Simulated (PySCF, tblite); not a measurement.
**CH3BCl4Ge: geometry, infrared bands and NMR shifts**

Aim: predict the infrared bands and NMR shifts of CH3BCl4Ge (`Cl[CH2][Ge@@H]([Cl])[B](Cl)Cl`).

Programs: tblite 0.8.0 and PySCF 2.14.0, with density-fitted response routines of our own. Each step states its level of theory. These are calculated values for one molecule in the gas phase, unless marked as measured. Atoms are numbered from 0 throughout.

## (1) Starting geometry

10 atoms, charge 0, multiplicity 1; geometry from: force field or distance geometry start.

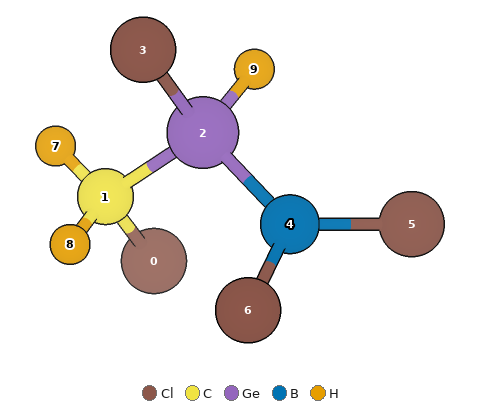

As it starts; chlorine brown, carbon yellow, germanium purple, boron blue, hydrogen amber, atoms numbered.

## (2) Optimising the geometry with GFN2-xTB

What the job is given:

```
{"job": {"kind": "relax", "xc": "GFN2-xTB", "basis": "xTB"}, "charge": 0, "multiplicity": 1}
Cl    -1.689300    -1.062100    -1.507600
C     -1.529200    -0.197100     0.031400
Ge     0.162400     0.778300     0.059700
Cl     0.317900     1.896800     1.900300
B      1.693600    -0.513400    -0.078500
Cl     2.848200    -0.409500    -1.517100
Cl     1.908700    -1.826800     1.179700
H     -2.361800     0.512200     0.171100
H     -1.525000    -0.937800     0.875000
H      0.183500     1.764200    -1.136600
```

Run with:

```
$ OMP_NUM_THREADS=1 python probes_run.py task.json out
```

This one command runs all jobs of the session in turn.

The program printed:

```text
step      E/eV     max force
  0    -683.35993    2.328
  1    -683.59050    1.708
  2    -683.76899    0.765
  3    -683.78924    0.374
  4    -683.80203    0.229
  5    -683.81037    0.255
  6    -683.81412    0.213
  7    -683.81808    0.192
  8    -683.82091    0.156
  9    -683.82384    0.148
 10    -683.82615    0.155
 11    -683.82784    0.153
 12    -683.82874    0.098
 13    -683.82915    0.053
 14    -683.82936    0.054
 15    -683.82959    0.045
 16    -683.82987    0.058
 17    -683.83012    0.050
 18    -683.83027    0.031
 19    -683.83037    0.031
 20    -683.83050    0.044
 21    -683.83067    0.055
 22    -683.83086    0.058
 23    -683.83099    0.042
 24    -683.83107    0.021
 25    -683.83113    0.023
 26    -683.83121    0.030
 27    -683.83130    0.036
 28    -683.83137    0.027
 29    -683.83142    0.019
 30    -683.83147    0.022
 31    -683.83155    0.034
 32    -683.83167    0.047
 33    -683.83184    0.048
 34    -683.83199    0.036
 35    -683.83208    0.025
 36    -683.83213    0.019
 37    -683.83219    0.025
 38    -683.83226    0.025
 39    -683.83233    0.022
 40    -683.83238    0.021
 41    -683.83242    0.021
 42    -683.83249    0.027
 43    -683.83257    0.028
 44    -683.83266    0.024
 45    -683.83272    0.021
 46    -683.83276    0.023
 47    -683.83282    0.033
 48    -683.83292    0.040
 49    -683.83305    0.037
 50    -683.83320    0.038
 51    -683.83332    0.031
 52    -683.83339    0.024
 53    -683.83345    0.026
 54    -683.83354    0.026
 55    -683.83365    0.038
 56    -683.83378    0.038
 57    -683.83388    0.026
 58    -683.83395    0.026
 59    -683.83400    0.025
 60    -683.83406    0.031
 61    -683.83415    0.032
 62    -683.83421    0.023
 63    -683.83425    0.018
 64    -683.83427    0.017
 65    -683.83430    0.027
 66    -683.83436    0.033
 67    -683.83454    0.041
 68    -683.83469    0.045
 69    -683.83482    0.035
 70    -683.83489    0.023
 71    -683.83496    0.022
 72    -683.83503    0.025
 73    -683.83511    0.023
 74    -683.83516    0.029
 75    -683.83520    0.018
 76    -683.83524    0.020
 77    -683.83527    0.017
 78    -683.83529    0.010
 79    -683.83531    0.010
```

The steps of the relaxation: (not every step is listed)

| step | energy from step 0 (eV) | largest force (eV/Å) |
| --- | --- | --- |
| 0 | 0.0000 | 2.3279 |
| 1 | -0.2306 | 1.7084 |
| 2 | -0.4091 | 0.7655 |
| 3 | -0.4293 | 0.3743 |
| 4 | -0.4421 | 0.2294 |
| 5 | -0.4504 | 0.2546 |
| 6 | -0.4542 | 0.2133 |
| 7 | -0.4582 | 0.1923 |
| 8 | -0.4610 | 0.1561 |
| 14 | -0.4694 | 0.0539 |
| 20 | -0.4706 | 0.0437 |
| 26 | -0.4713 | 0.0303 |
| 32 | -0.4717 | 0.0470 |
| 38 | -0.4723 | 0.0249 |
| 44 | -0.4727 | 0.0242 |
| 50 | -0.4733 | 0.0379 |
| 56 | -0.4739 | 0.0382 |
| 62 | -0.4743 | 0.0232 |
| 68 | -0.4748 | 0.0450 |
| 74 | -0.4752 | 0.0291 |
| 75 | -0.4753 | 0.0176 |
| 76 | -0.4753 | 0.0200 |
| 77 | -0.4753 | 0.0171 |
| 78 | -0.4754 | 0.0105 |
| 79 | -0.4754 | 0.0100 |

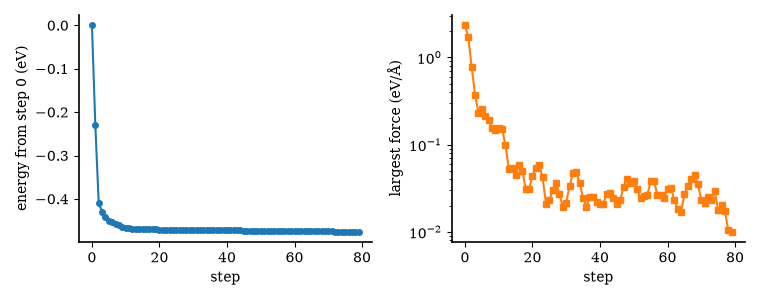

Energy and largest force along the relaxation.

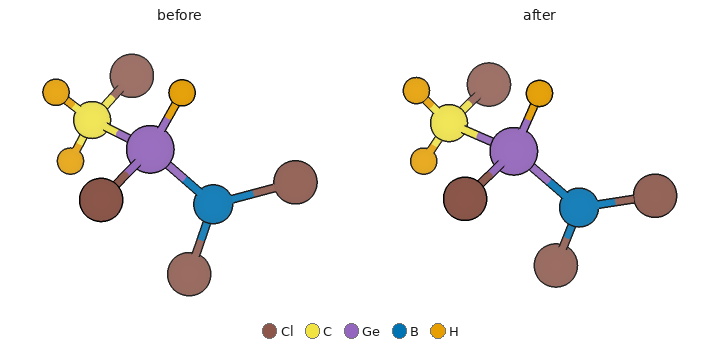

The geometry before (left) and after (right).

Close pairs (by a distance rule), those that changed most:

| bond | before (Å) | after (Å) | change (Å) |
| --- | --- | --- | --- |
| B4–Cl5 | 1.848 | 1.697 | -0.150 |
| B4–Cl6 | 1.831 | 1.698 | -0.133 |
| Ge2–B4 | 2.008 | 2.069 | +0.061 |
| C1–Ge2 | 1.953 | 2.006 | +0.054 |
| C1–H8 | 1.123 | 1.088 | -0.034 |
| Ge2–Cl3 | 2.159 | 2.128 | -0.031 |
| Ge2–H9 | 1.550 | 1.521 | -0.030 |
| C1–H7 | 1.103 | 1.088 | -0.015 |

The final coordinates are the input of the step that follows.

## (3) Vibrational analysis with GFN2-xTB

What the job is given:

```
{"job": {"kind": "ir", "xc": "GFN2-xTB", "basis": "xTB"}, "charge": 0, "multiplicity": 1}
Cl    -1.680062    -1.160638    -1.365147
C     -1.566681    -0.165751     0.105749
Ge     0.211153     0.759888     0.014462
Cl     0.338348     1.907693     1.801930
B      1.791747    -0.566284    -0.136340
Cl     3.028077    -0.289503    -1.265968
Cl     1.840917    -1.927057     0.878680
H     -2.414423     0.515520     0.105658
H     -1.651257    -0.835698     0.959310
H      0.111063     1.766484    -1.120862
```

The program printed:

```text
mode    cm-1     km/mol
  1      15.0      0.01
  2      26.6      1.37
  3      55.5      2.47
  4      68.0      0.36
  5      84.7      5.68
  6     165.7      2.58
  7     172.2      2.50
  8     195.1      9.61
  9     334.6      8.92
 10     349.6      0.17
 11     366.1     35.63
 12     541.4     63.05
 13     584.9     23.55
 14     638.0    166.36
 15     707.3     36.17
 16     735.7    126.17
 17     760.8      3.67
 18     784.8     50.66
 19    1060.0      5.72
 20    1144.2      0.36
 21    1400.5      8.58
 22    1860.6    314.27
 23    2974.1      4.78
 24    2983.9      2.84
```

The strongest bands and the atoms that carry them (share of the mass-weighted mode):

| cm⁻¹ | km/mol | atoms |
| --- | --- | --- |
| 366 | 35.6 | Cl3 53 %, Ge2 34 % |
| 541 | 63.0 | C1 60 %, Ge2 17 %, H8 11 % |
| 585 | 23.6 | H9 55 %, H7 19 %, C1 13 %, H8 10 % |
| 638 | 166.4 | H9 94 % |
| 707 | 36.2 | C1 66 %, Cl0 25 % |
| 736 | 126.2 | H9 28 %, H8 21 %, H7 20 %, C1 20 % |
| 785 | 50.7 | B4 79 % |
| 1861 | 314.3 | H9 99 % |

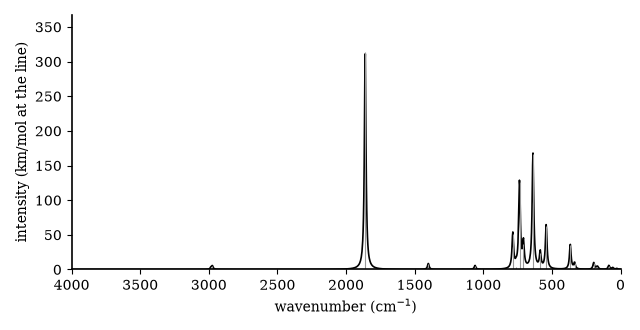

The infrared spectrum from these modes, unscaled. Lines are broadened to a width of 14 cm⁻¹ (Lorentzian).

## (4) NMR shieldings: PBE0/pcSseg-1

Same as in step 3 but for these lines:

```diff
@@ -1,2 +1,2 @@
-{"job": {"kind": "ir", "xc": "GFN2-xTB", "basis": "xTB"}, "charge": 0, "multiplicity": 1}
+{"job": {"kind": "nmr", "xc": "PBE0", "basis": "pcSseg-1"}, "charge": 0, "multiplicity": 1}
 Cl    -1.680062    -1.160638    -1.365147
```

Method: GIAO PBE0/pcSseg-1 NMR shielding, non-relativistic, gas phase.

The program printed:

```text
coarse grid: 50456 points
cycle   1  E = -3981.3517494751  dE =  1.234e-01  |g| = 9.210e-01  |ddm| = 3.166e+00
cycle   2  E = -3981.2926182822  dE =  5.913e-02  |g| = 1.034e+00  |ddm| = 1.282e+00
cycle   3  E = -3981.4284796393  dE = -1.359e-01  |g| = 1.201e-01  |ddm| = 8.608e-01
cycle   4  E = -3981.4316169679  dE = -3.137e-03  |g| = 4.948e-02  |ddm| = 1.591e-01
cycle   5  E = -3981.4322208588  dE = -6.039e-04  |g| = 6.830e-03  |ddm| = 4.754e-02
cycle   6  E = -3981.4322317011  dE = -1.084e-05  |g| = 1.749e-03  |ddm| = 9.016e-03
cycle   7  E = -3981.4322324333  dE = -7.322e-07  |g| = 3.671e-04  |ddm| = 2.260e-03
final grid: 98560 points
cycle   8  E = -3981.4322586418  dE = -2.933e-08  |g| = 4.015e-04  |ddm| = 1.407e-03
cycle   9  E = -3981.4322586317  dE =  1.016e-08  |g| = 4.446e-04  |ddm| = 9.479e-04
cycle  10  E = -3981.4322586806  dE = -4.894e-08  |g| = 4.511e-05  |ddm| = 5.092e-04
cycle  11  E = -3981.4322586811  dE = -4.829e-10  |g| = 8.298e-06  |ddm| = 4.199e-05
converged SCF energy = -3981.4322586811

GIAO shielding tensors (ppm)
atom      isotropic    diamagn.    paramagn.     s11        s22        s33       span
  0 Cl     937.368    1146.219    -208.851    849.228    875.059   1087.816    238.588
  1 C      150.407     250.011     -99.604    124.952    138.219    188.051     63.099
  2 Ge    1409.583    2753.825   -1344.242   1356.159   1427.164   1445.425     89.266
  3 Cl     994.244    1148.023    -153.779    930.925   1016.042   1035.765    104.840
  4 B       31.081     190.335    -159.254    -19.537     18.308     94.472    114.008
  5 Cl     550.340    1146.309    -595.969    164.337    591.425    895.259    730.922
  6 Cl     577.275    1147.042    -569.766    207.092    604.587    920.146    713.054
  7 H       28.233      28.872      -0.639     21.907     28.066     34.726     12.820
  8 H       28.146      29.264      -1.118     23.239     27.673     33.525     10.285
  9 H       26.441      27.624      -1.183     20.443     21.447     37.433     16.989
```

It took 55 s on 1 thread of Arm Neoverse N1, shared host; peak memory 0.88 GiB.

Shifts follow as δ = σ(reference) − σ, with reference shieldings (ppm) from runs at the same level and on the same kind of geometry: 1H TMS 31.72, 13C TMS 186.9, 11B BF3·OEt2 100.1, 73Ge GeMe4 1331, 35Cl HCl 950. The references are single molecules in the gas phase. Atoms listed in one row are averaged.

| atoms | environment | σ (ppm) | δ (ppm) |
| --- | --- | --- | --- |
| C1 | sp3 CH2 bonded to Cl and Ge | 150.4 | 36.5 |
| H9 | hydrogen on a germanium bonded to C, B, Cl | 26.44 | 5.28 |
| H8 | hydrogen on an sp3 CH2 bonded to Cl and Ge | 28.15 | 3.57 |
| H7 | hydrogen on an sp3 CH2 bonded to Cl and Ge | 28.23 | 3.48 |
| Cl5, Cl6 | chlorine bonded to B | 564 | 386 |
| Cl0 | chlorine bonded to C | 937 | 12 |
| Cl3 | chlorine bonded to Ge | 994 | -44 |
| Ge2 | germanium bonded to C, B, Cl, H | 1410 | -79 |
| B4 | boron bonded to 2 Cl, Ge | 31.1 | 69.0 |

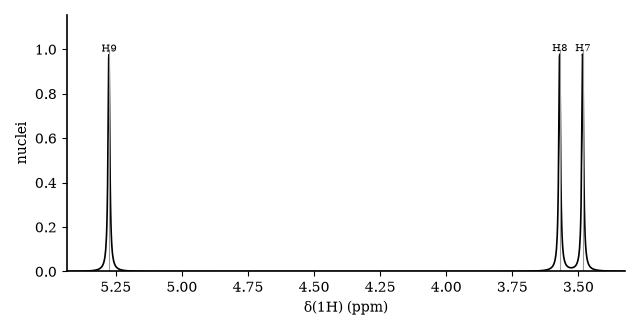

1H lines at the computed shifts, without couplings. Lines are broadened to a width of 0.01 ppm (Lorentzian).

Charges from the same density, by scheme (e):

| atoms | Mulliken | IAO | Hirshfeld | ESP fit |
| --- | --- | --- | --- | --- |
| Cl0 | -0.15 | -0.09 | -0.07 | -0.08 |
| C1 | -0.43 | -0.49 | -0.12 | -0.50 |
| Ge2 | 0.47 | 0.70 | 0.29 | 0.33 |
| Cl3 | -0.33 | -0.32 | -0.17 | -0.21 |
| B4 | 0.25 | -0.11 | 0.08 | 0.11 |
| Cl5, Cl6 | -0.12 | 0.02 | -0.02 | -0.04 |

Mulliken charges:

| atom | value (e) |
| --- | --- |
| Cl0 | -0.15 |
| C1 | -0.43 |
| Ge2 | 0.47 |
| Cl3 | -0.33 |
| B4 | 0.25 |
| Cl5 | -0.12 |
| Cl6 | -0.12 |
| H7 | 0.19 |
| H8 | 0.18 |
| H9 | 0.06 |

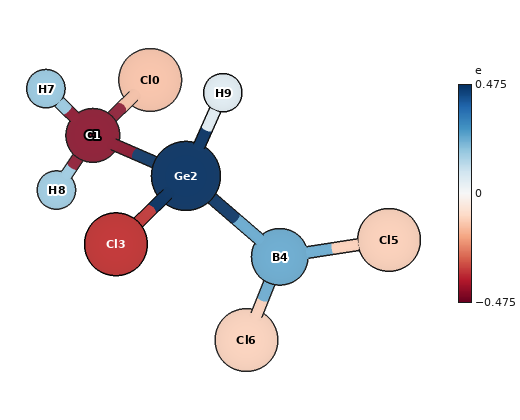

Mulliken charges, as colours on the atoms.

Mayer bond orders: Cl0–C1 0.94, C1–Ge2 0.89, Ge2–Cl3 0.95, Ge2–B4 0.88, B4–Cl5 1.21, B4–Cl6 1.21.

## (5) Results

| quantity | value |
| --- | --- |
| strongest single infrared mode (GFN2-xTB) | 1861 cm⁻¹, 314 km/mol |
| zero-point energy (GFN2-xTB) | 25.7 kcal/mol |
| 13C shifts against TMS (PBE0/pcSseg-1) | 36.5 ppm |
| 1H shifts against TMS (PBE0/pcSseg-1) | 5.28, 3.57, 3.48 ppm |
| 35Cl shifts against HCl (PBE0/pcSseg-1, means over atoms taken as alike) | 386, 12, -44 ppm |
| 73Ge shifts against GeMe4 (PBE0/pcSseg-1) | -79 ppm |
| 11B shifts against BF3·OEt2 (PBE0/pcSseg-1) | 69.0 ppm |

**Reading.** Over 79 steps the energy fell by 0.475 eV; of the close pairs, B4–Cl5 changed most, 1.848 to 1.697 Å. No mode is imaginary among the 24: a minimum at this level. The strongest single mode, at 1861 cm⁻¹, moves mainly H9. Unscaled tight-binding wavenumbers are off by several per cent, some by more. Its intensities can rank the bands wrongly. At PBE0/pcSseg-1: Shielding is most anisotropic at Cl5, Cl6 (span 722 ppm, paramagnetic term -583 ppm). Spin-orbit coupling is left out, which matters for shieldings and couplings at and beside the heavy atoms.
